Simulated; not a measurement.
# Offsets and T(E) for GaN/AlN, part 2 of 5

Aim: the band alignment of GaN/AlN and what a thin layer of the second crystal passes. The lead is GaN zinc blende(111) and the layer set into it AlN zinc blende(111), on a common net of side 3.217 Å (+0.0 % and +3.4 % against typed lattice constants near PBE's). Layer spacings come from each crystal relaxed along the normal on that net, and the joins take bond lengths estimated from both crystals. The first steps treat the bulk crystals alone. A measured valence offset exists (0.60 eV, GaN higher) and is compared at the end.

PBE DFT, plane waves, PAW files (the session's first sound run).

So far. Step 3 (The bulk crystal and its band edges, strain -0.0001 …): The searched edges give 1.54 eV, as on the mesh.

### 4. Relaxing along the normal, strain 0.034, crystal AlN zinc blende(111)

System of this step: AlN. The structure is trigonal, space group R3m (No. 160). The conventional cell has a = 3.217 Å, b = 3.217 Å, c = 7.440 Å, α = 90.00°, β = 90.00°, γ = 120.00°. Nearest to Al lie 4 N at 1.86 to 1.96 Å. N has 4 Al at 1.86 to 1.96 Å nearest. Farther neighbours and most contacts between anions are not listed.

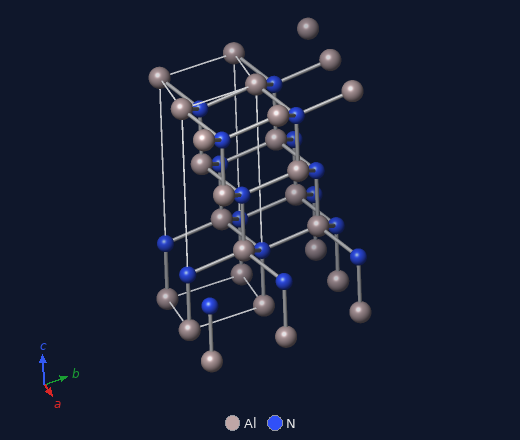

The cell of this step (aluminium light grey, nitrogen blue). Bonds to atoms that aren't drawn are left out. 2×2×1 cells are drawn. Some periodic images of atoms are drawn too.

The crystal is held to the common net and relaxed along the normal.

File input.yaml:

```yaml
crystal:
  lattice:
    - [3.217, 0.0, 0.0]
    - [-1.6085, 2.786003724, 0.0]
    - [0.0, 0.0, 7.4397340888]
  atoms:
    - { symbol: Al, position: [0.0, 0.0, 0.0] }
    - { symbol: "N", position: [0.0, 0.0, 0.25] }
    - { symbol: Al, position: [0.3333333333, 0.6666666667, 0.3333333333] }
    - { symbol: "N", position: [0.3333333333, 0.6666666667, 0.5833333333] }
    - { symbol: Al, position: [0.6666666667, 0.3333333333, 0.6666666667] }
    - { symbol: "N", position: [0.6666666667, 0.3333333333, 0.9166666667] }
kpoints:
  mp_grid: { grid: [8, 8, 4] }
scf:
  occupations: { method: fixed }
  max_iter: 120
hamiltonian:
  xc: pbe
output: {}
relax:
  f_tol: 0.01
  max_steps: 40
  cell: { fix: [a, b, angles] }
```

Started as:

```bash
> dft run input.yaml --threads 4 --pin off --max-ram 10240MiB --backend cpu --events-out ev --progress --plain --runs-dir out
```

Numbers of over 12 decimals in the logs are rounded to 6 here.

Log:

```text
[...]
Crystal: 6 atoms, lattice volume = 66.679 Å³
Basis set: ecut = 420 eV, 1345 PW (Γ), exchange–correlation on 48×48×100 points (8 copies of the dense FFT grid, shifted against one another)
Bands: 18, of which v1, the nominal top of the filled ones, is band 12 counted from 1 (11 counted from 0)
Symmetry: 18 space group operations
[...]
k-points: 35 of 256 (time reversal used)
[...]
SCF iter   1: F=—  HF=-2772.391979 eV  |F-HF|=—  |Δ(HF+E_count)|=         —  Δρ=8.65e-4  dr2=2.32e-4  ethr=1.77e-3  ⟨swp⟩=4.8  Hψ=3001  notcnv=0  defer=130
[...]
SCF iter   6: F=-2772.392515 eV  HF=-2772.392515 eV  |F-HF|=2.09e-10  |Δ(HF+E_count)|=   6.13e-8  Δρ=7.13e-7  dr2=1.19e-10  ethr=8.76e-11  ⟨swp⟩=1.8  Hψ=1736  notcnv=0
SCF 1 converged in 6 iterations: F = -2772.392515 eV  dr2 = 1.19e-10
[...]
relax step   1: F+E_penalty+E_count = -2772.39251549 eV  Δ(F+E_penalty+E_count) = +0.000e0 eV  max|allowed force component| = 5.496e-1 eV/Å  Δτ_max = 0.0000 Å  P = -6.407 GPa  Ω = 66.679 Å³  fix = [a, b, alpha, beta, gamma]  reactions: a -13.979, b -13.979 GPa  (6 SCF iters, dr2 threshold 1.00e-7 eV, accepted)
Crystal: 6 atoms, lattice volume = 67.229 Å³
[...]
SCF iter   5: F=-2772.415865 eV  HF=-2772.415865 eV  |F-HF|=2.44e-8  |Δ(HF+E_count)|=   3.84e-7  Δρ=1.07e-5  dr2=3.94e-8  ethr=2.50e-9  ⟨swp⟩=4.0  Hψ=1922  notcnv=0
SCF 2 converged in 5 iterations: F = -2772.415865 eV  dr2 = 3.94e-8
relax step   2: F+E_penalty+E_count = -2772.41586489 eV  Δ(F+E_penalty+E_count) = -2.335e-2 eV  max|allowed force component| = 4.010e-1 eV/Å  Δτ_max = 0.0009 Å  P = -8.037 GPa  Ω = 67.229 Å³  energy of the carried Pulay correction = -1.588e-3 eV  fix = [a, b, alpha, beta, gamma]  reactions: a -14.246, b -14.246 GPa  (5 SCF iters, dr2 threshold 6.00e-7 eV, accepted)
Crystal: 6 atoms, lattice volume = 67.623 Å³
[...]
SCF iter   5: F=-2772.431912 eV  HF=-2772.431912 eV  |F-HF|=8.66e-9  |Δ(HF+E_count)|=   1.19e-8  Δρ=6.56e-6  dr2=1.83e-8  ethr=2.50e-9  ⟨swp⟩=4.0  Hψ=1920  notcnv=0
SCF 3 converged in 5 iterations: F = -2772.431912 eV  dr2 = 1.83e-8
[...]
relax step   3: F+E_penalty+E_count = -2772.43191219 eV  Δ(F+E_penalty+E_count) = -1.605e-2 eV  max|allowed force component| = 1.165e-1 eV/Å  Δτ_max = 0.0074 Å  P = -9.333 GPa  Ω = 67.623 Å³  energy of the carried Pulay correction = -2.716e-3 eV  fix = [a, b, alpha, beta, gamma]  reactions: a -14.167, b -14.167 GPa  (5 SCF iters, dr2 threshold 6.00e-7 eV, accepted)
[...]
relax step   4: F+E_penalty+E_count = -2772.43367480 eV  Δ(F+E_penalty+E_count) = -1.763e-3 eV  max|allowed force component| = 1.280e-3 eV/Å  Δτ_max = 0.0047 Å  P = -9.305 GPa  Ω = 67.568 Å³  energy of the carried Pulay correction = -2.560e-3 eV  fix = [a, b, alpha, beta, gamma]  reactions: a -13.954, b -13.954 GPa  (5 SCF iters, dr2 threshold 6.00e-7 eV, accepted)
[...]
relax step   5: F+E_penalty+E_count = -2772.43668285 eV  Δ(F+E_penalty+E_count) = -3.008e-3 eV  max|allowed force component| = 1.316e-3 eV/Å  Δτ_max = 0.0000 Å  P = -9.230 GPa  Ω = 67.568 Å³  fix = [a, b, alpha, beta, gamma]  reactions: a -13.916, b -13.916 GPa  stress off target by 1.43e-1 GPa on what of the cell is left free  SCF on the basis re-selected at this cell (its energy is not comparable with the rows above)  (6 SCF iters)
[...]
relax step   6: F+E_penalty+E_count = -2772.43662341 eV  Δ(F+E_penalty+E_count) = +5.944e-5 eV  max|allowed force component| = 5.039e-5 eV/Å  Δτ_max = 0.0001 Å  P = -9.287 GPa  Ω = 67.592 Å³  energy of the carried Pulay correction = -6.986e-5 eV  fix = [a, b, alpha, beta, gamma]  reactions: a -13.931, b -13.931 GPa  (4 SCF iters, dr2 threshold 5.12e-8 eV, accepted)
[...]
SCF iter   5: F=-2772.436709 eV  HF=-2772.436709 eV  |F-HF|=9.09e-13  |Δ(HF+E_count)|=  1.83e-10  Δρ=6.54e-8  dr2=1.38e-12  ethr=1.00e-12  ⟨swp⟩=2.9  Hψ=2250  notcnv=0
SCF 7 converged in 5 iterations: F = -2772.436709 eV  dr2 = 1.38e-12
relax step   7: F+E_penalty+E_count = -2772.43670885 eV  Δ(F+E_penalty+E_count) = -8.544e-5 eV  max|allowed force component| = 8.859e-5 eV/Å  Δτ_max = 0.0000 Å  P = -9.286 GPa  Ω = 67.592 Å³  fix = [a, b, alpha, beta, gamma]  reactions: a -13.931, b -13.931 GPa  stress off target by 4.73e-3 GPa on what of the cell is left free  SCF on the basis re-selected at this cell (its energy is not comparable with the rows above)  (5 SCF iters)
[...]
SCF converged after 5 iterations
Free energy (F): -2772.436709 eV
[...]
Internal energy: -2772.436709 eV  (E = F + TS)
E sigma→0 (E₀):  -2772.436709 eV
Fermi energy:    6.385963 eV
[...]
--- Forces (eV/Å), atoms counted from 1 ---
  atom   1  Al     0.00000000    -0.00000000     0.00009477
  atom   2  N     -0.00000000     0.00000000    -0.00008241
  atom   3  Al     0.00000000    -0.00000000     0.00009477
  atom   4  N     -0.00000000     0.00000000    -0.00008241
  atom   5  Al     0.00000000    -0.00000000     0.00009477
  atom   6  N     -0.00000000     0.00000000    -0.00008241
  max |Σ_I F_I| component: 3.71e-5 eV/Å
--- Stress (GPa, compression-positive) ---
      -13.931253      -0.000000      -0.000000
        0.000000     -13.931253       0.000000
       -0.000000       0.000000       0.004728
  P = ⅓ Tr σ = -9.2859 GPa (-92.859 kbar)
--- Relaxed structure (5 steps of the walk, 5 accepted, 2 SCFs on fresh bases) ---
[...]
cell:  # Å, volume = 67.5918 Å³
    - [3.217000, 0, 0]
    - [-1.608500, 2.786004, 0]
    - [0, 0, 7.541557]
  atoms:
    - { symbol: Al, position: [-5.135855014577781e-19, 0, -0.00173231] }
    - { symbol: N, position: [5.135855014577782e-19, 0, 0.251732] }
    - { symbol: Al, position: [0.333333, 0.666667, 0.331601] }
    - { symbol: N, position: [0.333333, 0.666667, 0.585066] }
    - { symbol: Al, position: [0.666667, 0.333333, 0.664934] }
    - { symbol: N, position: [0.666667, 0.333333, 0.918399] }
```

The job ended after 4 s (4 threads of Intel Xeon Platinum 8488C (Sapphire Rapids), shared host; peak memory 0.47 GiB; 14 s of CPU time).

Relaxation path:

```
step  energy less that of the first step (eV)  largest force component (eV/Å)  pressure (GPa)  volume (Å³)
   1                                   0.0000                          0.5496           -6.41        66.68
   2                                  -0.0233                          0.4010           -8.04        67.23
   3                                  -0.0394                          0.1165           -9.33        67.62
   4                                  -0.0412                          0.0013           -9.30        67.57
  5*                                  -0.0442                          0.0013           -9.23        67.57
   6                                  -0.0441                          0.0001           -9.29        67.59
  7*                                  -0.0442                          0.0001           -9.29        67.59
```

Relaxation steps marked * repeat the geometry before them on a plane-wave basis chosen anew for their cell, so energy and pressure can jump there.

Forces are held to the 18 operations that the run works with; a distortion that breaks them can't arise in this run.

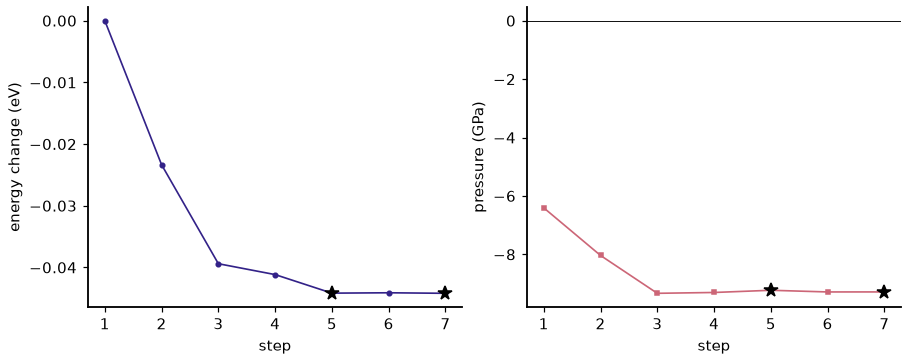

Energy and pressure along the relaxation. Stars mark steps on a basis chosen anew.

```
conventional cell, symmetrised  before  after  change
                         a (Å)   3.217  3.217  +0.0 %
                         b (Å)   3.217  3.217  +0.0 %
                         c (Å)   7.440  7.542  +1.4 %
              volume (Å³/atom)   11.11  11.27  +1.4 %
```

The atoms that moved most (Å, as changes of fractional coordinates times the final cell):

```
atom     dx     dy      dz  length
 Al1  0.000  0.000  -0.013   0.013
  N6  0.000  0.000   0.013   0.013
 Al3  0.000  0.000  -0.013   0.013
  N4  0.000  0.000   0.013   0.013
  N2  0.000  0.000   0.013   0.013
 Al5  0.000  0.000  -0.013   0.013
```

Final coordinates:

```xyz
6
Lattice="3.2170 0.0000 0.0000 -1.6085 2.7860 0.0000 0.0000 0.0000 7.5416" Properties=species:S:1:pos:R:3 pbc="T T T"
Al    0.0000    0.0000   -0.0131
N     0.0000    0.0000    1.8985
Al    0.0000    1.8573    2.5008
N     0.0000    1.8573    4.4123
Al    1.6085    0.9287    5.0146
N     1.6085    0.9287    6.9262
```

Numbers from this step:

| Quantity | Value |
| --- | --- |
| free energy | -2772.4367 eV |
| Fermi energy | 6.386 eV |
| pressure | -9.286 GPa |

The relaxation ends with a largest force component of 8.9e-5 eV/Å.

### 5. The bulk crystal and its band edges, strain 0.034, crystal AlN zinc blende(111)

The band edges of the next crystal.

File input.yaml:

```yaml
crystal:
  lattice:
    - [3.217, 0.0, 0.0]
    - [-1.6085, 2.786003724, 0.0]
    - [0.0, 0.0, 7.541557078]
  atoms:
    - { symbol: Al, position: [0.0, 0.0, -0.0017323148] }
    - { symbol: "N", position: [0.0, 0.0, 0.2517323148] }
    - { symbol: Al, position: [0.3333333333, 0.6666666667, 0.3316010186] }
    - { symbol: "N", position: [0.3333333333, 0.6666666667, 0.5850656481] }
    - { symbol: Al, position: [0.6666666667, 0.3333333333, 0.6649343519] }
    - { symbol: "N", position: [0.6666666667, 0.3333333333, 0.9183989814] }
kpoints:
  mp_grid: { grid: [12, 12, 4] }
  band_path: { path: [VBM, CBM], npoints: 24 }
scf:
  occupations: { method: fixed }
  max_iter: 120
hamiltonian:
  xc: pbe
output:
  eigenvalues: true
checkpoint:
  write: AlN.run
  compress: false
  write_wavefunctions: false
```

Log:

```text
[...]
Crystal: 6 atoms, lattice volume = 67.592 Å³
Basis set: ecut = 420 eV, 1345 PW (Γ)
Bands: 18, of which v1, the nominal top of the filled ones, is band 12 counted from 1 (11 counted from 0)
Symmetry: 18 space group operations
[...]
k-points: 69 of 576 (time reversal used)
[...]
SCF iter   1: F=—  HF=-2772.436736 eV  |F-HF|=—  |Δ(HF+E_count)|=         —  Δρ=7.84e-4  dr2=1.82e-4  ethr=1.77e-3  ⟨swp⟩=4.9  Hψ=5912  notcnv=0  defer=257
[...]
SCF iter   6: F=-2772.437301 eV  HF=-2772.437301 eV  |F-HF|=4.78e-10  |Δ(HF+E_count)|=   4.23e-8  Δρ=8.03e-7  dr2=1.75e-10  ethr=9.14e-11  ⟨swp⟩=6.2  Hψ=5950  notcnv=0
SCF 1 converged in 6 iterations: F = -2772.437301 eV  dr2 = 1.75e-10
[...]
SCF converged after 6 iterations
Free energy (F): -2772.437301 eV
[...]
Internal energy: -2772.437301 eV  (E = F + TS)
E sigma→0 (E₀):  -2772.437301 eV
Fermi energy:    6.385935 eV
[...]
--- Band table (eV; the first three rows and the last of 69) ---
  k-point 0: bands = [... 8 lower, 5.6535, 6.0867, 6.0867, 6.3859, 9.6488, 12.2576, 12.2576, 16.1256, ... 2 higher]
  k-point 1: bands = [... 8 lower, 5.7870, 5.7921, 6.0434, 6.0434, 10.1419, 11.7913, 12.4744, 15.6849, ... 2 higher]
  k-point 2: bands = [... 8 lower, 5.9309, 5.9309, 5.9309, 5.9309, 11.0344, 11.0344, 12.5344, 15.5285, ... 2 higher]
  k-point 68: bands = [... 8 lower, 3.4699, 4.7062, 4.7062, 4.7062, 12.5173, 12.5173, 12.5173, 15.8585, ... 2 higher]
```

Elapsed: 3.2 s, on 4 threads; peak memory 0.46 GiB; 12 s of CPU time.

This step gave:

- free energy: -2772.4373 eV
- gap on the k-mesh: 3.046 eV
- gap on path: 3.046 eV, by band count; negative where bands overlap
- edge places on path: 0, 1.128 1/A along the path

The electronic bands at the labelled points (eV, zero at the Fermi level (highest filled level under fixed occupations); v1 is the highest filled band, c1 the lowest empty one):

```
point     v4     v3     v2     v1    c1    c2    c3    c4
  VBM  -0.73  -0.30  -0.30   0.00  3.26  5.87  5.87  9.74
  CBM  -1.62  -1.62  -1.09  -1.09  3.05  6.57  6.57  7.97
```

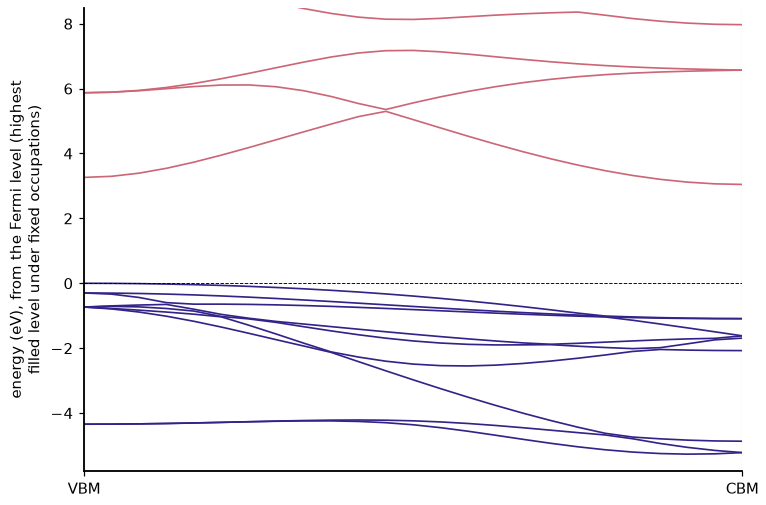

Electronic bands along the path; lines of filled and empty bands in two colours.

The searched edges give 3.05 eV, as on the mesh.

(Part 2 of 5 ends here.)

[Logs are printed without paths, hosts, clocks, repeated set-up lines and the standing remarks that a program may print on its own settings, such as how far it seeks lower states.]

[Hosts, paths, dates, database ids (printed as entryN), source tags and the programs' standing remarks are cut or masked in the printed files.]
